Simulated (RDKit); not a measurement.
# Single-point calculation, with input and output: C2H6O2Si

- system: C2H6O2Si
- method: MMFF94 (RDKit 2026.09.1)

The geometry comes from this level: PBE0-D4/def2-TZVP.

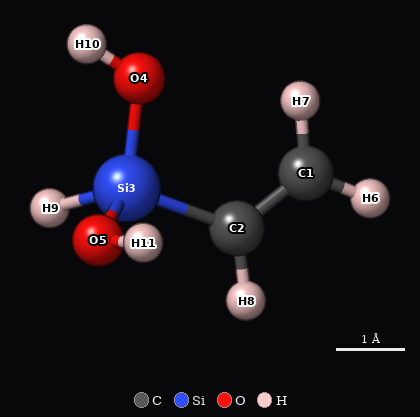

Fig. 1: The structure (ball-and-stick view, seen at a tilt; atoms are numbered from 1 in the order of the input).

Key numbers

```tsv
quantity	value
outcome	converged
total energy	−0.076948 hartree
largest force	0.879 eV/Å
hardware	1 thread of Arm Neoverse V2, 24 GiB of memory available, shared host
peak memory	0.074 GiB
```

Input file (ff.py)
```python
import json
import numpy as np
from rdkit import Chem
from rdkit.Chem import AllChem
from rdkit.Chem import rdDetermineBonds

m = Chem.MolFromXYZFile("mol.xyz")
rdDetermineBonds.DetermineBonds(m, charge=0)
print("perceived SMILES:", Chem.MolToSmiles(Chem.RemoveHs(m)))
symbols = [a.GetSymbol() for a in m.GetAtoms()]
start = m.GetConformer().GetPositions().copy()

props = AllChem.MMFFGetMoleculeProperties(m, mmffVariant="MMFF94")
ff = AllChem.MMFFGetMoleculeForceField(m, props)
e = ff.CalcEnergy()
g = np.array(ff.CalcGrad()).reshape(-1, 3)
print(f"MMFF94 energy {e:.5f} kcal/mol, gradient norm {np.linalg.norm(g):.4f} kcal/mol/angstrom")
print("atom  type  charge   gradient")
for i, a in enumerate(symbols):
    print(f"{a:<2}{i + 1:<3} {props.GetMMFFAtomType(i):4d} {props.GetMMFFPartialCharge(i):8.4f}  " + " ".join(f"{c:9.4f}" for c in g[i]))
names = ["Bond", "Angle", "StretchBend", "Oop", "Torsion", "VdW", "Ele"]
terms = []
for name in names:
    for other in names:
        getattr(props, f"SetMMFF{other}Term")(other == name)
    terms.append(AllChem.MMFFGetMoleculeForceField(m, props).CalcEnergy())
    print(f"{name:<12} {terms[-1]:11.5f} kcal/mol")
json.dump(dict(symbols=symbols, start=start.tolist(), energy=e, gradient=g.tolist(), charges_other=[props.GetMMFFPartialCharge(i) for i in range(len(symbols))], atom_types=[str(props.GetMMFFAtomType(i)) for i in range(len(symbols))], energy_term_names=names, energy_terms=terms), open("results.json", "w"))
```

File mol.xyz
```
11

C      0.133800     0.759600     1.714500
C     -0.503800    -0.137300     0.965800
Si     0.063000    -0.640100    -0.721500
O      1.383100     0.294100    -1.021800
O     -1.126100    -0.452200    -1.842400
H     -0.220800     1.047400     2.700600
H      1.041400     1.242200     1.365000
H     -1.408700    -0.593600     1.365700
H      0.398700    -2.080100    -0.827700
H      1.880500     0.108600    -1.819000
H     -1.575900     0.394600    -1.858500
```

Command:
```bash
python ff.py
```

Output
```
perceived SMILES: C=C[SiH](O)O
MMFF94 energy -48.28544 kcal/mol, gradient norm 39.5253 kcal/mol/angstrom
atom  type  charge   gradient
C 1      2  -0.3000    -5.8084  -10.6688  -10.9365
C 2      2  -0.3790    10.7967   11.4008    4.2459
Si3     19   1.0238     8.9952   10.3657  -14.9225
O 4      6  -0.6974     1.8103   -5.3314    5.9290
O 5      6  -0.6974    -6.8712    1.7787    5.3785
H 6      5   0.1500     1.0557    1.8001    0.8631
H 7      5   0.1500    -1.7459   -2.5633   -1.6434
H 8      5   0.1500    -2.6013    2.6152    7.5919
H 9      5  -0.2000    -4.8947   -3.3761   -5.6677
H 10    21   0.4000    -4.4510    5.2471   11.1797
H 11    21   0.4000     3.7145  -11.2679   -2.0180
Bond             0.70276 kcal/mol
Angle            2.47923 kcal/mol
StretchBend     -0.24571 kcal/mol
Oop              0.00013 kcal/mol
Torsion          0.72374 kcal/mol
VdW              1.96963 kcal/mol
Ele            -53.91521 kcal/mol
```

The RDKit run behind this (11 atoms in its input) took 0.16 s on one thread of Arm Neoverse V2. The machine was shared, so the time is rough.
